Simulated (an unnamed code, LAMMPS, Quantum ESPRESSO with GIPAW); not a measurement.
# A simulated 17O 3Q-MAS spectrum of Ge3Si13O32

The model is an amorphous germanium-doped silica of 48 atoms, Ge3Si13O32, relaxed by DFT; shifts by GIPAW (PBE, against liquid water), field gradients by PAW. The triple-quantum MAS spectrum is simulated at 16.4 T (94.7 MHz, spin 5/2), sheared, with both axes in ppm so that δ_F1 = δ_iso − (10/17) δ_QIS and the centre of gravity δ_F2 = δ_iso + δ_QIS.

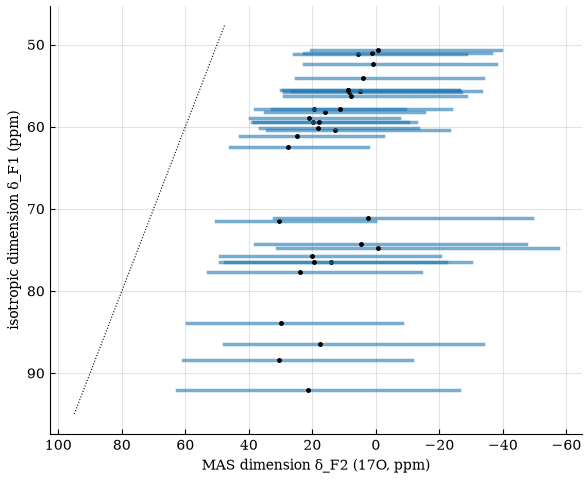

Each bar is the ridge of one atom, or of like atoms, drawn over its width; the dot is its centre of gravity, and the dotted line is δ_F1 = δ_F2.

| ridge | atoms | δ_F1 (ppm) | δ_F2 (ppm) |
| --- | --- | --- | --- |
| 1 | 1 | 92.09 | 21.32 |
| 2 | 1 | 88.37 | 30.52 |
| 3 | 1 | 86.48 | 17.60 |
| 4 | 1 | 83.93 | 29.73 |
| 5 | 1 | 77.71 | 23.87 |
| 6 | 1 | 76.49 | 14.29 |
| 7 | 1 | 76.48 | 19.42 |
| 8 | 1 | 75.72 | 20.14 |
| 9 | 1 | 74.71 | -0.67 |
| 10 | 1 | 74.26 | 4.78 |
| 11 | 1 | 71.44 | 30.65 |
| 12 | 1 | 71.06 | 2.32 |
| 13 | 1 | 62.47 | 27.67 |
| 14 | 1 | 61.08 | 24.84 |
| 15 | 1 | 60.45 | 12.78 |
| 16 | 1 | 60.14 | 18.14 |
| 17 | 1 | 59.39 | 19.72 |
| 18 | 1 | 59.38 | 17.92 |
| 19 | 1 | 58.97 | 21.02 |
| 20 | 1 | 58.21 | 16.16 |
| 21 | 1 | 57.81 | 19.51 |
| 22 | 1 | 57.80 | 11.16 |
| 23 | 1 | 56.21 | 7.76 |
| 24 | 1 | 55.77 | 8.54 |
| 25 | 1 | 55.64 | 5.03 |
| 26 | 1 | 55.55 | 8.74 |
| 27 | 1 | 55.50 | 8.77 |
| 28 | 1 | 54.10 | 3.98 |
| 29 | 1 | 52.32 | 0.82 |
| 30 | 1 | 51.11 | 5.54 |
| 31 | 1 | 51.05 | 1.19 |
| 32 | 1 | 50.70 | -0.56 |

**Question.** Find δ_iso and P_Q for each ridge.

δ_iso = (17 δ_F1 + 10 δ_F2) / 27 and δ_QIS = (17/27)(δ_F2 − δ_F1) = −6000 (P_Q/ν0)² ppm, with P_Q = |C_Q| (1 + η²/3)^½.

| ridge | δ_iso (ppm) | P_Q (MHz) | surroundings in the model | mean bond (Å) | bridge angle (°) |
| --- | --- | --- | --- | --- | --- |
| 1 | 65.9 | 8.16 | bridging Ge-O-Ge | 1.748 | 127 |
| 2 | 66.9 | 7.38 | bridging Ge-O-Si | 1.709 | 128 |
| 3 | 61.0 | 8.05 | bridging Ge-O-Si | 1.700 | 144 |
| 4 | 63.9 | 7.14 | bridging Ge-O-Si | 1.704 | 124 |
| 5 | 57.8 | 7.12 | bridging Ge-O-Si | 1.681 | 132 |
| 6 | 53.4 | 7.65 | bridging Ge-O-Si | 1.698 | 128 |
| 7 | 55.3 | 7.33 | bridging Ge-O-Si | 1.685 | 139 |
| 8 | 55.1 | 7.23 | bridging Ge-O-Si | 1.697 | 128 |
| 9 | 46.8 | 8.42 | bridging Ge-O-Si | 1.693 | 156 |
| 10 | 48.5 | 8.09 | bridging Ge-O-Si | 1.707 | 137 |
| 11 | 56.3 | 6.20 | bridging Si-O-Si | 1.637 | 134 |
| 12 | 45.6 | 8.04 | bridging Ge-O-Si | 1.680 | 154 |
| 13 | 49.6 | 5.72 | bridging Si-O-Si | 1.635 | 129 |
| 14 | 47.7 | 5.84 | bridging Si-O-Si | 1.630 | 133 |
| 15 | 42.8 | 6.70 | bridging Si-O-Si | 1.624 | 158 |
| 16 | 44.6 | 6.29 | bridging Si-O-Si | 1.615 | 160 |
| 17 | 44.7 | 6.11 | bridging Si-O-Si | 1.632 | 142 |
| 18 | 44.0 | 6.25 | bridging Si-O-Si | 1.637 | 135 |
| 19 | 44.9 | 5.98 | bridging Si-O-Si | 1.634 | 137 |
| 20 | 42.6 | 6.29 | bridging Si-O-Si | 1.617 | 154 |
| 21 | 43.6 | 6.00 | bridging Si-O-Si | 1.628 | 137 |
| 22 | 40.5 | 6.63 | bridging Si-O-Si | 1.634 | 145 |
| 23 | 38.3 | 6.75 | bridging Si-O-Si | 1.623 | 155 |
| 24 | 38.3 | 6.67 | bridging Si-O-Si | 1.636 | 150 |
| 25 | 36.9 | 6.90 | bridging Si-O-Si | 1.636 | 156 |
| 26 | 38.2 | 6.64 | bridging Si-O-Si | 1.631 | 150 |
| 27 | 38.2 | 6.63 | bridging Si-O-Si | 1.631 | 150 |
| 28 | 35.5 | 6.87 | bridging Si-O-Si | 1.634 | 156 |
| 29 | 33.2 | 6.96 | bridging Si-O-Si | 1.630 | 161 |
| 30 | 34.2 | 6.55 | bridging Si-O-Si | 1.620 | 156 |
| 31 | 32.6 | 6.85 | bridging Si-O-Si | 1.627 | 156 |
| 32 | 31.7 | 6.95 | bridging Si-O-Si | 1.625 | 159 |

The last columns come from the model and can't be read from the spectrum alone. Sites with P_Q over about 8 MHz are hard to excite and would be weak in a measured spectrum. By surroundings the 17O shifts are bridging Ge-O-Ge: 65.9; bridging Ge-O-Si: 45.6 to 66.9; bridging Si-O-Si: 31.7 to 56.3 ppm. Over the 21 sites of class bridging Si-O-Si, δ_iso falls with the mean bridging angle, by 0.45 ppm for each degree (correlation -0.77). A cell this small, quenched at 10 K/ps, samples local units but gives no reliable shares of them. In tests on four oxide crystals this set-up gave field gradients 4 to 9 % above those of a second PAW code at oxygen, and 6 % below at Al in corundum. The response used a single k-point, (¼, ¼, ¼). In tests on three oxide cells of about 25 atoms that left errors of 1 to 3.5 ppm on Si and Al, under 1 ppm on B, Li and H and 5 to 12 ppm on O (r.m.s., against a shifted 2×2×2 mesh); other nuclei were not tested. Spans missed by up to 10 ppm on Si and Al and by tens of ppm on O, so none are given for anions. The reference line of 17O has a scatter of 5.0 ppm.

Measured cost of this study's runs, whether or not they are used above (PBE, Si13Ge3O32, 48 atoms), on shared hosts:

| program | run | k-mesh | cutoff | hardware | wall time |
| --- | --- | --- | --- | --- | --- |
| unnamed code | SCF and fields at the nuclei | 2×2×2 | 420 eV | 4 threads of Arm Neoverse V1 | 51 s |

Each time is that of one step. Some steps read the files of earlier runs, which need not all be listed here.

[Hosts, paths, dates, database ids (printed as entryN), source tags and the programs' standing remarks are cut or masked in the printed files.]

[Where a shifted k mesh is named, it is that of the shielding runs; field gradients and relaxations by the unnamed code can have run on the unshifted mesh.]

[This study's Quantum ESPRESSO runs used a patched development version (8.0dev).]
